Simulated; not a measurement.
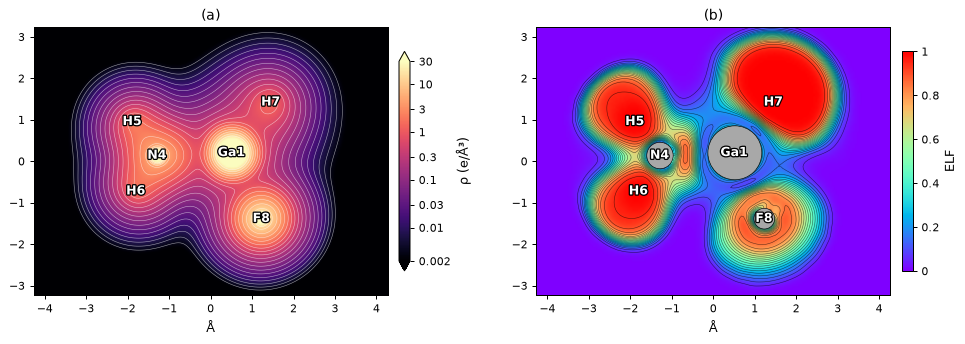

Figure. FGaH$_{3}$N···H$_{2}$O. (a) electron density; (b) ELF on the plane of atoms N4, Ga1 and F8. Grey discs cover the atomic cores in the ELF map.

Not at a stationary point (largest force 1.2 eV/Å).

Computed with RKS B3LYP-D4/def2-SVP.

```xyz
9

Ga    0.0233    0.4041   -0.5052
O    -0.0170    0.0656    2.4535
H    -0.9521   -0.0958    2.6441
N     1.6792    0.0716   -1.1491
H     1.9536   -0.8001   -1.5887
H     2.4845    0.6332   -0.8899
H    -1.2973   -0.3683   -0.7469
F    -0.0621    1.9381    0.3116
H     0.0000    1.0246    2.2209
```

**What does the map show?**

The plane passes through Ga, N, H and F nuclei.
Ga–F (1.74 Å): ρ is about 0.85 e/Å³ halfway; the ELF peaks at about 0.85 in the valence shell of F, 0.5 Å from its nucleus, and is about 0.15 at the midpoint.
Ga–N (1.81 Å): ρ is about 0.93 e/Å³ halfway; the ELF peaks at about 0.85 in the valence shell of N, 0.6 Å from its nucleus, and is about 0.35 at the midpoint.
N–H (1.01 Å): the density is about 2.8 e/Å³ at the midpoint; the ELF climbs to about 1 towards the hydrogen, as it does in any bond to H (a covalent bond by its length).
Ga–H (1.55 Å): ρ is about 1 e/Å³ halfway; the ELF climbs to about 1 towards the hydrogen.
The ELF also peaks beside F8, away from the bonds: lone-pair regions.

A run of the B3LYP-D4/def2-SVP relaxation behind this (9 atoms in its input) took 32 s (wall time) on 2 threads of Arm Neoverse V1, with a peak memory of 0.22 GiB. Launch command: `dft run input.yaml --threads 2 --pin off --max-ram 3072MiB --backend cpu --events-out ev --progress --plain --runs-dir out`. The host was shared, so the time is rough. The program was a development build.
